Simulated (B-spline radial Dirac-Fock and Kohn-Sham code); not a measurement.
Ac⁴⁺ ([Xe] 4f14 5d10 6s2 6p5). Method: Dirac–Fock ΔSCF energies in intermediate coupling of the two holes, Coulomb rates, valence shells as spectators (computed with a B-spline radial code).

A figure with this caption is to be made: «The Auger multiplet of an M5 hole with both final holes in N45, lines labelled by the leading pair of holes and J, as sticks. Kinetic energies count from the vacuum level; very weak lines are left out. Lines are named by their largest jj component, which in light atoms can differ from the customary names.» What will it show?

The strongest line is M5-N5N5 J=4 at 1.8492 keV (27 % of the multiplet), followed by M5-N4N5 J=4 at 1.8076 keV (22 %), M5-N5N5 J=2 at 1.8451 keV (19 %), M5-N4N5 J=3 at 1.8148 keV (10 %). The lines shown span 1.777 keV to 1.849 keV.

Here it is:

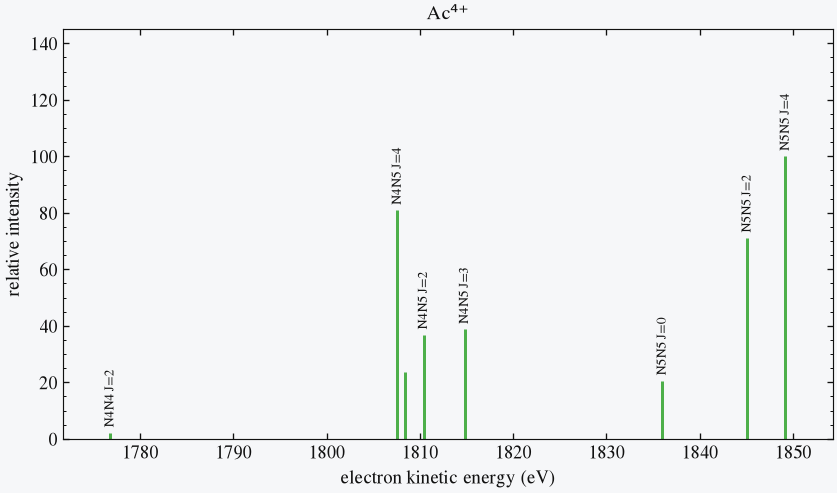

Run time: the run behind this took 1.7 min (wall time) on one thread of Arm Neoverse N1. The host was shared with other jobs, which can slow a run.
